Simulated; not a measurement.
**C2H5NO (SMILES C=NCO): density, localisation and related maps**

```xyz
9

C    -1.5085   -0.1329    0.0960
N    -0.3799   -0.6017   -0.1988
C     0.7528    0.2898   -0.1847
O     1.8108   -0.2752    0.5310
H    -2.3810   -0.7852    0.0773
H    -1.6705    0.9167    0.3765
H     0.5326    1.2541    0.2926
H     1.0282    0.4720   -1.2341
H     1.9040   -1.1840    0.2273
```

Geometry: PBE0-D4/def2-TZVP.

These are results of RKS PBE0-D4/def2-TZVPP, not measurements.

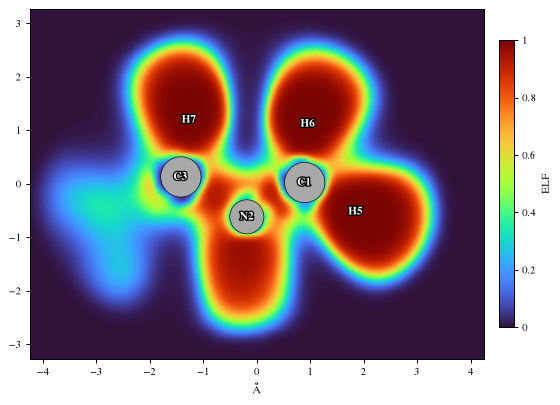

Figure 1. ELF on the plane of atoms C1, N2 and C3. Grey discs cover the atomic cores.

**Interpret the plot.**

- The plane passes through C, N and H nuclei.
- C–N (1.26 Å): the ELF peaks at about 0.90 between the atoms (a multiple bond).
- C–N (1.44 Å): the ELF peaks at about 0.90 between the atoms, as expected for localised, covalent bonding.
- C–H (1.09 Å): the ELF climbs to about 1 towards the hydrogen, as it does in any bond to H; a covalent bond by its length.
- The ELF also peaks beside N2, away from the bonds: lone-pair regions.

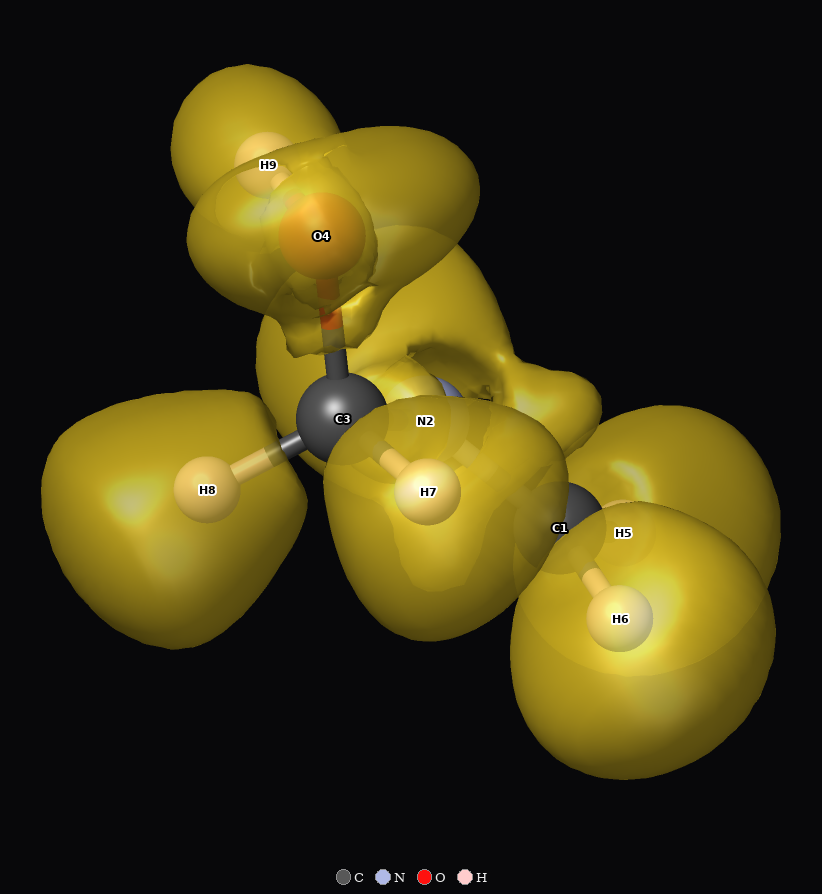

Figure 2. Isosurface of the electron localisation function at 0.75 (yellow), seen at an oblique angle. Only the valence region is drawn (cores and ρ < 0.01 e/Å³ removed).

**Where are the electrons localised?**

At this value the surface marks out four regions around hydrogen nuclei, one region on N in which the atom's valence shell and bonds are merged and one joined region spread over several atoms (H, O), in which their bonds and any lone pairs are merged. Along the contacts the grid gives the following. C–O (1.40 Å): the ELF peaks at about 0.90 between the atoms, as expected for a polar covalent bond.

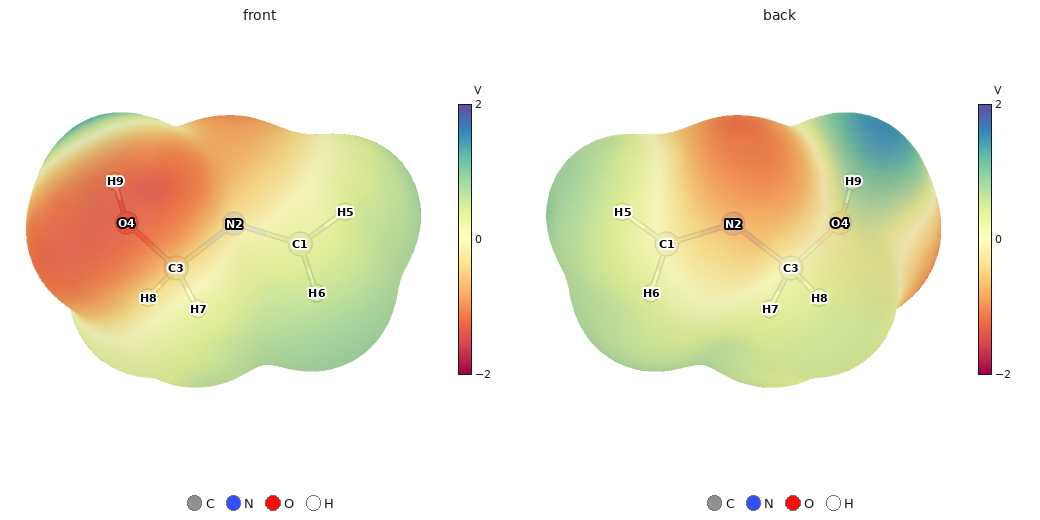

Figure 3. The electrostatic potential painted on the density surface at 0.001 e/bohr³, seen from the front and from behind; the colour scale runs from red (negative) to blue (positive).

**Describe the electrostatic potential map.**

The most negative region (about −1.4 V, or −32 kcal/mol for a unit charge) lies over O4, the most positive (about +1.5 V, or +35 kcal/mol for a unit charge) over H9. O4 is a likely acceptor of a hydrogen bond.

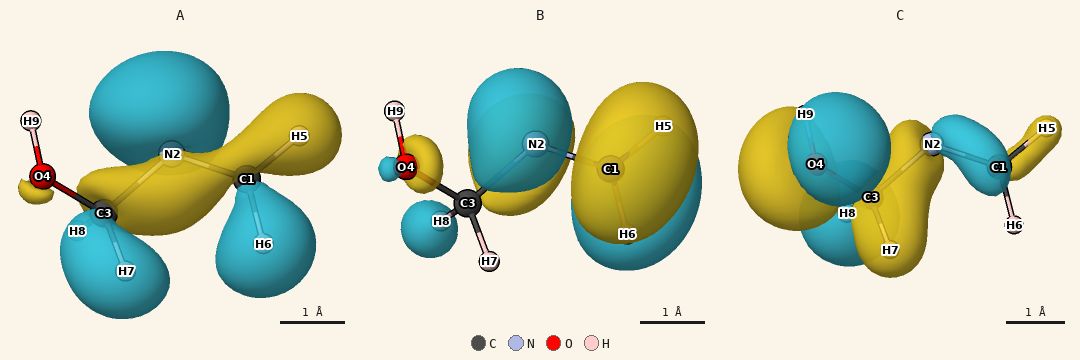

Figure 4. Three frontier orbitals at ±0.1 Å⁻³ᐟ² (yellow and cyan are the two phases), in no order.

**Order the three orbitals by energy and name them.**

C is the HOMO−1 (−8.13 eV). It lies mainly on O4 (about 60 %), C3 (about 15 %) and H8 (about 10 %). A is the HOMO (−7.74 eV). Its weight (Hirshfeld) is mainly on N2 (about 60 %), C1 (about 10 %), C3 (about 10 %) and H6 (about 5 %). B is the LUMO (−0.64 eV). Its weight (Hirshfeld) is mainly on C1 (about 45 %), N2 (about 35 %), H6 (about 5 %) and H5 (about 5 %); π-antibonding (π*) across C1–N2.

**What is the HOMO–LUMO gap?**

7.10 eV between the orbital energies.

Run time: the PBE0-D4/def2-TZVPP single point behind this (9 atoms in its input) took 2.6 s of wall time on 2 threads of Arm Neoverse V1. The command was `dft run in.yaml --threads 2 --pin off --events-out ev --progress --plain --max-ram 4352MiB`. The host was shared, so the time is rough. The program was a development build.
